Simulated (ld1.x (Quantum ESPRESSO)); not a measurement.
# Run report: Nd, pseudopotential generation

Neodymium (Nd, Z = 60), core [Kr] 4d10, reference valence 4f4 5s2 5p6 5d0 6s2 6p0, valence charge 14. Level asked for: RRKJ potential, PBE, fully relativistic, made with ld1.x (Quantum ESPRESSO) 7.5.

## Input file
```
 &input
   title='Nd', zed=60., rel=2, dft='PBE', iswitch=3,
   config='[Xe] 4f4 5d0 6s2 6p0', rel_dist='average',
   nld=7, rlderiv=3.05, eminld=-5.0, emaxld=5.0, deld=0.02
 /
 &inputp
   pseudotype=2, tm=.false., lloc=2,
   nlcc=.true., new_core_ps=.true., rcore=0.90,
   file_pseudopw='Nd.UPF', file_wfcaegen='ae.wfc', file_wfcncgen='nc.wfc', file_beta='beta', file_chi='chi'
 /
4
5S  1  0   2.00   0.00  1.70  1.70  0.0
5P  2  1   6.00   0.00  1.60  1.60  0.0
4F  4  3   4.00   0.00  0.95  0.95  0.0
5D  3  2   0.00   0.00  2.80  2.80  0.0
 &test
   configts(1)='4f4 5s2 5p6 5d0 6s2 6p0'
 /
```

Command:
```bash
ld1.x < Nd.in > Nd.out
```

## Log
```
     Program LD1 v.7.5
 state nlj           4           3   2.5000000000000000       not converged
 state nlj           4           3   3.5000000000000000       not converged
     --------------------------- All-electron run ----------------------------

     Nd
     dirac relativistic calculation

     atomic number is 60.00
     dft =PBE   lsd =0 sic =0 latt =0  beta=0.20 tr2=1.0E-14
     Exchange-correlation= PBE
                           (   1   4   3   4   0   0   0)
     mesh =1257 r(mesh) = 100.04854 a.u. xmin = -7.00 dx = 0.01250
     1 Ry =  13.60569312 eV, c = 137.03599908

     n l j   nl                  e(Ry)          e(Ha)          e(eV)
     Spin orbit split results
     1 0 0.5 1S 1( 2.00)     -3187.1460     -1593.5730    -43363.3302
     2 0 0.5 2S 1( 2.00)      -515.2650      -257.6325     -7010.5373
     2 1 0.5 2P 1( 2.00)      -487.4394      -243.7197     -6631.9503
     2 1 1.5 2P 1( 4.00)      -449.2141      -224.6071     -6111.8696
     3 0 0.5 3S 1( 2.00)      -111.7890       -55.8945     -1520.9666
     3 1 0.5 3P 1( 2.00)       -99.9141       -49.9571     -1359.4009
     3 1 1.5 3P 1( 4.00)       -92.2831       -46.1416     -1255.5757
     4 0 0.5 4S 1( 2.00)       -22.2313       -11.1157      -302.4729
     4 1 0.5 4P 1( 2.00)       -17.7508        -8.8754      -241.5123
     4 1 1.5 4P 1( 4.00)       -16.0964        -8.0482      -219.0031
     3 2 1.5 3D 1( 4.00)       -71.6193       -35.8096      -974.4297
     3 2 2.5 3D 1( 6.00)       -69.9699       -34.9849      -951.9886
     5 0 0.5 5S 1( 2.00)        -2.9698        -1.4849       -40.4063
     5 1 0.5 5P 1( 2.00)        -1.7783        -0.8891       -24.1944
     5 1 1.5 5P 1( 4.00)        -1.5563        -0.7782       -21.1750
     4 2 1.5 4D 1( 4.00)        -8.7373        -4.3686      -118.8768
     4 2 2.5 4D 1( 6.00)        -8.4450        -4.2225      -114.9000
     4 3 2.5 4F 1( 1.71)        -0.1455        -0.0727        -1.9793
     4 3 3.5 4F 1( 2.29)        -0.1159        -0.0579        -1.5768
     5 2 1.5 5D 1( 0.00)        -0.1484        -0.0742        -2.0192
     5 2 2.5 5D 1( 0.00)        -0.1361        -0.0681        -1.8522
     6 0 0.5 6S 1( 2.00)        -0.2574        -0.1287        -3.5021
     6 1 0.5 6P 1( 0.00)        -0.0994        -0.0497        -1.3523
     6 1 1.5 6P 1( 0.00)        -0.0870        -0.0435        -1.1832
     Averaged results
     1 0     1S 1( 2.00)     -3187.1460     -1593.5730    -43363.3302
     2 0     2S 1( 2.00)      -515.2650      -257.6325     -7010.5373
     2 1     2P 1( 6.00)      -461.9559      -230.9779     -6285.2298
     3 0     3S 1( 2.00)      -111.7890       -55.8945     -1520.9666
     3 1     3P 1( 6.00)       -94.8268       -47.4134     -1290.1841
     4 0     4S 1( 2.00)       -22.2313       -11.1157      -302.4729
     4 1     4P 1( 6.00)       -16.6479        -8.3239      -226.5062
     3 2     3D 1(10.00)       -70.6296       -35.3148      -960.9650
     5 0     5S 1( 2.00)        -2.9698        -1.4849       -40.4063
     5 1     5P 1( 6.00)        -1.6303        -0.8152       -22.1815
     4 2     4D 1(10.00)        -8.5619        -4.2810      -116.4907
     4 3     4F 1( 4.00)        -0.1286        -0.0643        -1.7493
     5 2     5D 1( 0.00)        -0.1410        -0.0705        -1.9190
     6 0     6S 1( 2.00)        -0.2574        -0.1287        -3.5021
     6 1     6P 1( 0.00)        -0.0911        -0.0456        -1.2395

     final scf error:  4.9E-15 reached in  33 iterations

     Etot =  -19259.758999 Ry,   -9629.879499 Ha, -262042.370558 eV

     Ekin =   20772.418145 Ry,   10386.209073 Ha,  282623.146704 eV
     Encl =  -47060.325569 Ry,  -23530.162784 Ha, -640288.347958 eV
     Eh   =    7474.364407 Ry,    3737.182204 Ha,  101693.908413 eV
     Exc  =    -446.215982 Ry,    -223.107991 Ha,   -6071.077717 eV

     normalization and overlap integrals

     s(1S/1S) =  1.000000  <r> =   0.0236  <r2> =    0.0008  r(max) =   0.0151
     s(2S/2S) =  1.000000  <r> =   0.1005  <r2> =    0.0120  r(max) =   0.0857
     s(2P/2P) =  1.000000  <r> =   0.0842  <r2> =    0.0088  r(max) =   0.0651
     s(2P/2P) =  1.000000  <r> =   0.0906  <r2> =    0.0100  r(max) =   0.0702
     s(3S/3S) =  1.000000  <r> =   0.2659  <r2> =    0.0809  r(max) =   0.2449
     s(3P/3P) =  1.000000  <r> =   0.2556  <r2> =    0.0760  r(max) =   0.2301
     s(3P/3P) =  1.000000  <r> =   0.2681  <r2> =    0.0833  r(max) =   0.2419
     s(4S/4S) =  1.000000  <r> =   0.6072  <r2> =    0.4163  r(max) =   0.5659
     s(4P/4P) =  1.000000  <r> =   0.6237  <r2> =    0.4427  r(max) =   0.5730
     s(4P/4P) =  1.000000  <r> =   0.6519  <r2> =    0.4834  r(max) =   0.5949
     s(3D/3D) =  1.000000  <r> =   0.2394  <r2> =    0.0676  r(max) =   0.1956
     s(3D/3D) =  1.000000  <r> =   0.2433  <r2> =    0.0697  r(max) =   0.1980
     s(5S/5S) =  1.000000  <r> =   1.4737  <r2> =    2.4439  r(max) =   1.3240
     s(5P/5P) =  1.000000  <r> =   1.6665  <r2> =    3.1565  r(max) =   1.4451
     s(5P/5P) =  1.000000  <r> =   1.7589  <r2> =    3.5201  r(max) =   1.5192
     s(4D/4D) =  1.000000  <r> =   0.7013  <r2> =    0.5710  r(max) =   0.6176
     s(4D/4D) =  1.000000  <r> =   0.7114  <r2> =    0.5875  r(max) =   0.6254
     s(4F/4F) =  1.000000  <r> =   1.1165  <r2> =    1.7900  r(max) =   0.6575
     s(4F/4F) =  1.000000  <r> =   1.1423  <r2> =    1.9029  r(max) =   0.6657
     s(5D/5D) =  1.000000  <r> =   3.2591  <r2> =   13.2357  r(max) =   2.2104
     s(5D/5D) =  1.000000  <r> =   3.3705  <r2> =   14.1836  r(max) =   2.2663
     s(6S/6S) =  1.000000  <r> =   4.4371  <r2> =   22.3465  r(max) =   3.7835
     s(6P/6P) =  1.000000  <r> =   5.9190  <r2> =   40.2403  r(max) =   4.8581
     s(6P/6P) =  1.000000  <r> =   6.2390  <r2> =   44.6998  r(max) =   5.1072

     ------------------------ End of All-electron run ------------------------

     --------------------- Generating NC pseudopotential ---------------------

      Generating local pot.: lloc=2, j= 1.50, matching radius rcloc =   2.8000

      Generating local pot.: lloc=2, j= 2.50, matching radius rcloc =   2.8000

      Computing core charge for nlcc:

       r > 0.91 : true rho core
      Core charge pseudized with two Bessel functions
      Integrated core pseudo-charge :  27.98

     Fully relativistic calculation: |psi|^2

     Wfc 5S LC norm =  0.99978008 SC norm =  0.00021980 missing  0.00000012

     Wfc 5P LC norm =  0.99982801 SC norm =  0.00017185 missing  0.00000014

     Wfc 5P LC norm =  0.99984478 SC norm =  0.00015450 missing  0.00000071

     Wfc 4F LC norm =  0.99963023 SC norm =  0.00036976 missing  0.00000001

     Wfc 4F LC norm =  0.99963852 SC norm =  0.00036084 missing  0.00000064

      Wfc   5S  rcut= 1.700  Estimated cut-off energy=       44.61 Ry
     l=   0 Node at 0.51204408
      This function has    1 nodes for 0 < r <    1.700

 %%%%%%%%%%%%%%%%%%%%%%%%%%%%%%%%%%%%%%%%%%%%%%%%%%%%%%%%%%%%%%%%%%%%%%%%%%%%%%
     Error in routine compute_phi (1):
     phi has nodes before r_c
 %%%%%%%%%%%%%%%%%%%%%%%%%%%%%%%%%%%%%%%%%%%%%%%%%%%%%%%%%%%%%%%%%%%%%%%%%%%%%%

     stopping ...
```

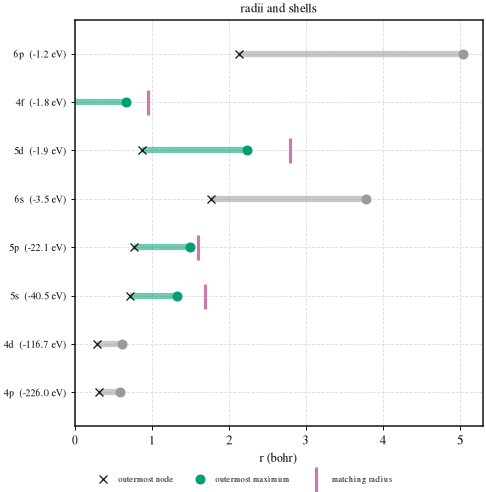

Figure 1. Outer shells of the all-electron reference atom: each bar runs from the outermost node (or the nucleus) to the outermost maximum of u(r); the tick is the radius chosen for the pseudo-wave. Shells without a tick have no pseudo-wave of their own. Levels, nodes and maxima are from ld1.x, scalar-relativistic.

- Radii against the shells: 5s: 1.70 bohr, outside the maximum; 5p: 1.60 bohr, outside the maximum; 5d: 2.80 bohr, outside the maximum; 4f: 0.95 bohr, outside the maximum.

## Outcome

| quantity | value |
| --- | --- |
| outcome | ended with an error |
| hardware | 1 CPU thread, shared host |

## What went wrong

The generator stopped with the message “compute_phi: phi has nodes before r_c”. In words: the RRKJ expansion in Bessel functions gave a pseudo-wave with a node inside its radius.

Run time: the calculation behind this lasted 0.27 s of wall time on one thread (processor not recorded).
